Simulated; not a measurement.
# Calculations on C₂H₇Al

Part 1: Relaxation

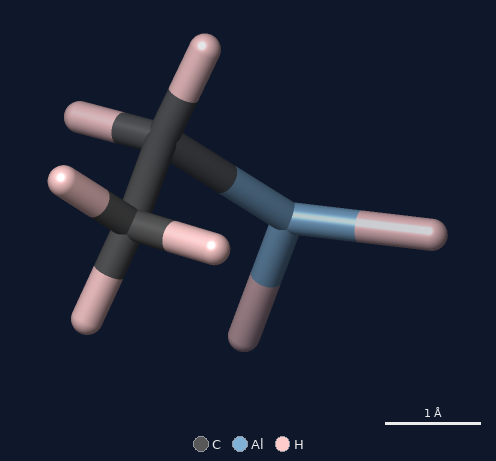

C$_{2}$H$_{7}$Al, before the relaxation. A stick model, seen from a free direction.

The run was meant to prepare an end point of a later path (torsion) calculation, from a guessed geometry; whether the relaxed structure still is that end point isn't judged here.

Computed with RKS B3LYP-D4/def2-SVP.

Input file:
```yaml
crystal:
  periodic: [false, false, false]
  atoms:
    - { symbol: C, position_ang: [-0.952, 0.326, -0.6072] }
    - { symbol: C, position_ang: [-0.128, -0.7686, -0.1123] }
    - { symbol: Al, position_ang: [1.4122, -0.0711, 0.9048] }
    - { symbol: H, position_ang: [-1.7853, -0.0368, -1.1882] }
    - { symbol: H, position_ang: [-0.4174, 1.0264, -1.3128] }
    - { symbol: H, position_ang: [-1.393, 0.9816, 0.2319] }
    - { symbol: H, position_ang: [0.2772, -1.3581, -0.9672] }
    - { symbol: H, position_ang: [-0.681, -1.4108, 0.5452] }
    - { symbol: H, position_ang: [1.157, 0.5878, 2.3926] }
    - { symbol: H, position_ang: [2.5933, 0.6724, 0.116] }
basis:
  gaussian: { orbitals: def2-SVP }
hamiltonian:
  xc: b3lyp
  dispersion: d4
relax:
  f_tol: 0.015
  max_steps: 40
output:
  orbitals: {}
```

Launched with:
```bash
dft run input.yaml --threads 1 --pin off --max-ram 2048MiB --backend cpu --events-out ev --progress --plain --runs-dir out
```

> Where does the relaxation end?

Over 5 geometry steps the energy falls by 38.8 kJ/mol. Largest force component: 3.3 eV/Å at the start, 0.01 eV/Å at the end. The atom that moves furthest after the best rigid fit is H9 (0.24 Å). By element the largest moves are H 0.24 Å, Al 0.19 Å, C 0.12 Å. Some distances before and after: C1–C2 1.457 → 1.544 Å, Al3–H9 1.647 → 1.591 Å, C1–H6 1.153 → 1.104 Å, C2–H8 1.073 → 1.105 Å. Among the angles between lasting bonds that change: H9–Al3–H10 111.9° → 118.7°, H7–C2–H8 109.9° → 105.9°, C1–C2–Al3 110.6° → 113.5°.

History of the run:

| step | E − E(0), kJ/mol | largest force component, eV/Å |
| --- | --- | --- |
| 0 | 0.00 | 3.2559 |
| 1 | -32.65 | 1.2186 |
| 2 | -37.66 | 0.2029 |
| 3 | -38.37 | 0.0964 |
| 4 | -38.79 | 0.0789 |
| 5 | -38.83 | 0.0104 |

Final geometry:

```xyz
10

C    -1.0516    0.3597   -0.6739
C    -0.0793   -0.6851   -0.0835
Al    1.4184    0.1137    0.9219
H    -1.8769   -0.1148   -1.2317
H    -0.5470    1.0449   -1.3768
H    -1.5162    0.9830    0.1097
H     0.3242   -1.3116   -0.9001
H    -0.6379   -1.3721    0.5784
H     1.2862    0.4043    2.4806
H     2.7630    0.5268    0.1783
```

The end point in the same view:

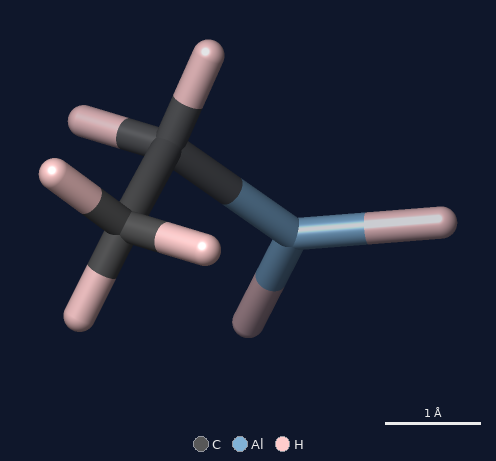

Part 2: Relaxation

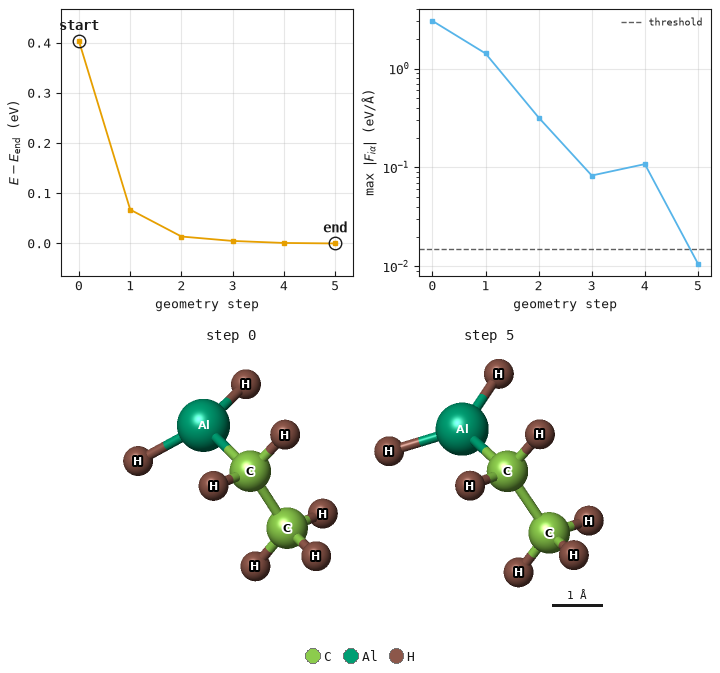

First and last geometry of a relaxation of C2H7Al, with the history of the run. A ball-and-stick model, seen from a free direction.

The run was meant to prepare an end point of a later path (torsion) calculation, from a guessed geometry; whether the relaxed structure still is that end point isn't judged here.

All numbers below come from RKS B3LYP-D4/def2-SVP. Settings: no spin polarisation; force threshold 0.015 eV/Å; at most 40 steps.

> Read the history and describe the run.

It converged. The largest move after the best rigid fit is that of an H atom, 0.26 Å. Largest moves by element: H 0.26 Å, Al 0.18 Å, C 0.13 Å. Some distances before and after: C–C 1.457 → 1.544 Å, Al–H 1.647 → 1.591 Å, C–H 1.153 → 1.104 Å, C–H 1.073 → 1.105 Å. Bond angles that change, for instance: H–Al–H 111.9° → 118.7°, H–C–H 109.9° → 105.9°, H–C–H 103.8° → 107.1°. After 5 geometry steps the energy has fallen by 0.403 eV. Largest force component: 3 eV/Å at the start, 0.011 eV/Å at the end. The run took 10 s on 1 thread of Intel(R) Xeon(R) 6975P-C (Granite Rapids), with other jobs on the host, peak memory 0.25 GiB.

Part 3: Path

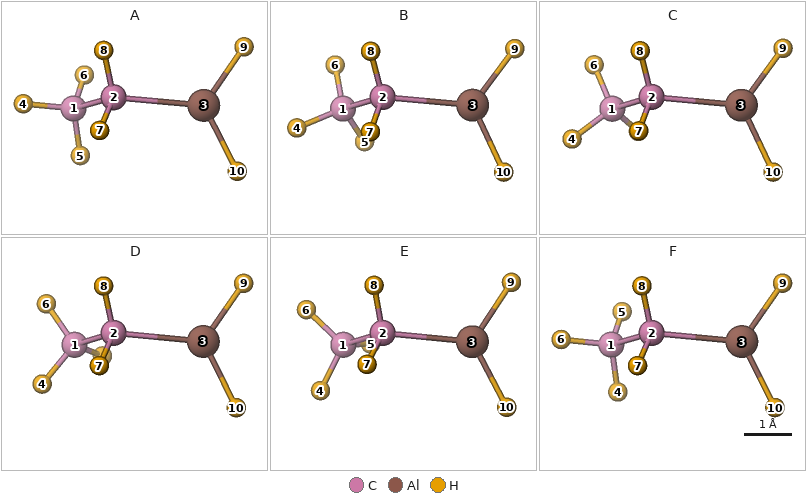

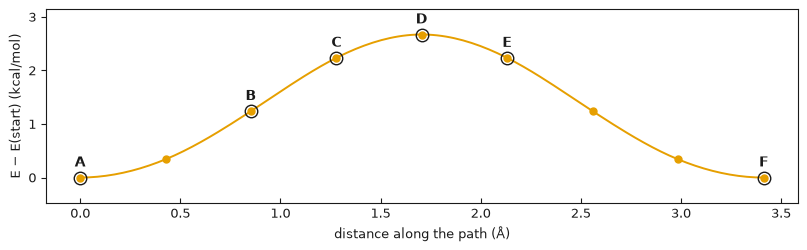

NEB run on C₂H₇Al. Images are numbered from 0 (start) to 8 (end). Frames A to F are images 0, 2, 3, 4, 5, 8. The picture is a ball-and-stick view, seen at a tilt.

The calculation used an electronic-structure code, RKS B3LYP-D4/def2-SVP. Run with 7 movable images; climbing image; force threshold 0.05 eV/Å; iteration limit 60; starting path by image-dependent pair potential.

Question: Describe the mechanism and the energy profile.

Answer: The motion is a rotation about the C1–C2 bond by about 120°. No bond forms or breaks between the ends. Bond angles that change up to the highest image, for instance: C2–C1–H5 112.1° → 114.5°. The barrier is about 2.67 kcal/mol in both directions, with image 4 at the top; the ends have the same energy. The band converged in 5 iterations. The largest component of the band force went from 0.61 to 0.036 eV/Å. The climbing image converged on the top of the path. Its vibrational analysis gives 2 imaginary modes over 30i cm⁻¹, so it isn't confirmed as a transition state.

The run took 70 s on 1 thread of Intel(R) Xeon(R) 6975P-C (Granite Rapids) (shared host), peak memory 0.25 GiB.
